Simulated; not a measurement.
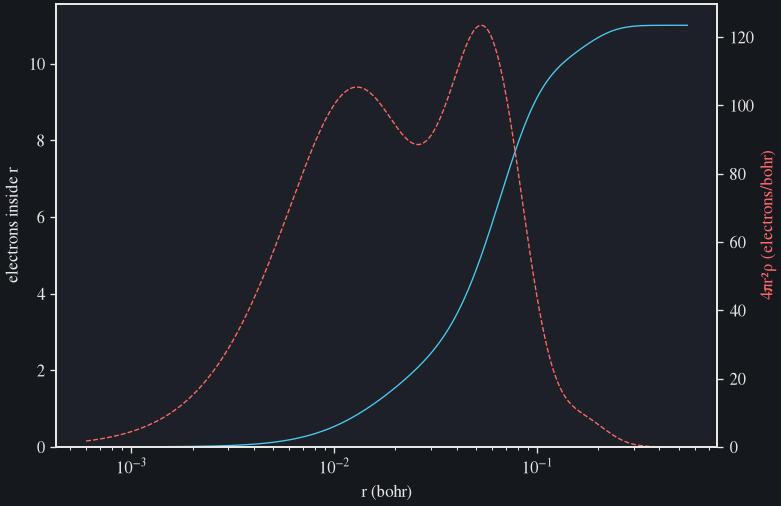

System: Po⁷³⁺ (Z = 84, 11 electrons), configuration [Ne] 3s1. Theory: non-relativistic Kohn-Sham, LDA (Slater exchange, Perdew-Wang correlation), spin-unpolarised, spherical densities, point nucleus (computed with the in-house radial solver).

The plot shows the number of electrons inside radius r (solid) and the radial density 4πr²ρ (dashed).

> Describe it and give its main numbers.

The count levels off at 11 electrons. Half of them lie within 0.0571 bohr, 90 % within 0.127 bohr and 99 % within 0.245 bohr. The radial density has a minimum at 0.0259 bohr, where the count stands at 2.1; this parts the shells that the density resolves.

The run behind this took 0.03 s (wall time) on one thread (processor not recorded).
